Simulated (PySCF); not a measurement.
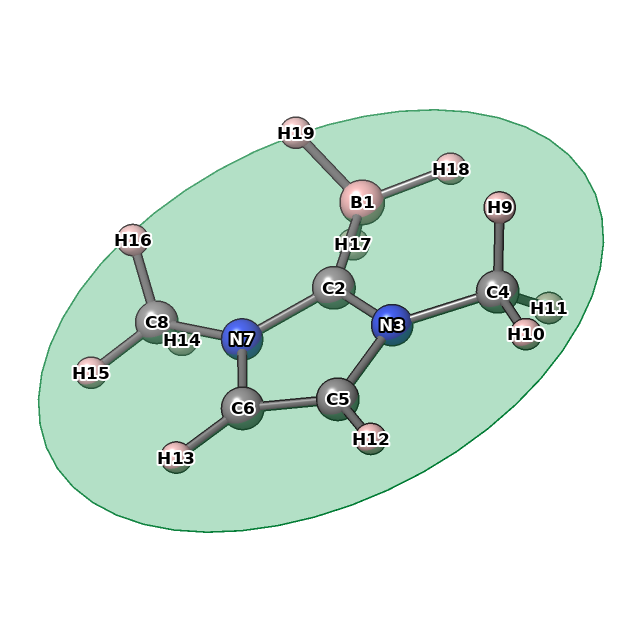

A disc through the centre of mass is drawn in. Atoms fade into the background with distance from the viewer. The geometry was computed by an optimisation with PBE0-D3(BJ)/def2-SVP. No frequency run is at hand to confirm it as a minimum.

Question: Is the plane of the disc a mirror plane of the structure?

Answer: Yes. The reflection leaves B1, C2, N3, C4, C5, C6, N7, C8, H10, H12, H13, H15, H18 in place and moves H9 ↔ H11; H14 ↔ H16; H17 ↔ H19. The point group is Cs.

The PBE0-D3(BJ)/def2-SVP geometry optimisation behind this (19 atoms in its input) took 4.6 min of wall time on one thread of AMD EPYC, with a peak memory of 0.72 GiB. The host was shared, so the time is rough.
